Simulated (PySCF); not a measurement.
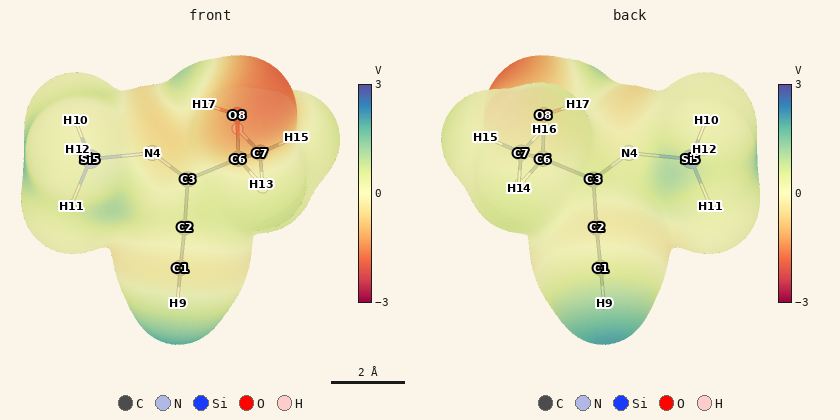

*C5H9NOSi. The molecular electrostatic potential painted on the density surface at 0.002 e/bohr³, seen from the front and from behind; red is negative and blue positive.*

Geometry: GFN2-xTB.

The calculation used PBE0/pcSseg-1, SCF density, gas phase, non-relativistic in PySCF 2.14.0.

```xyz
17

C     0.9949   -2.1167   -1.1992
C     0.4631   -1.1624   -0.6987
C    -0.1305   -0.0041   -0.1288
N     0.3430    1.1638   -0.1824
Si    1.7430    1.8890   -0.8625
C    -1.4219   -0.2238    0.6361
C    -1.1127   -1.0650    1.8860
O    -2.0078    1.0003    0.9740
H     1.4510   -2.9583   -1.6314
H     2.4144    2.4487    0.3095
H     2.6518    1.0128   -1.6070
H     1.1789    2.9162   -1.7343
H    -2.1282   -0.7788    0.0009
H    -0.7125   -2.0342    1.5997
H    -2.0278   -1.2040    2.4550
H    -0.3887   -0.5462    2.5108
H    -1.3168    1.6746    0.8558
```

Where is the surface potential most negative and most positive?

Answer. The most negative region (about −1.8 V) lies over O8, the most positive (about +2.0 V) over H9. O8 is a likely acceptor of a hydrogen bond.

Timing: the PBE0/pcSseg-1 NMR shielding run behind this (17 atoms in its input) took 71 s on one thread of Arm Neoverse N1, with a peak memory of 0.85 GiB. The host was shared with other jobs, which can slow a run.
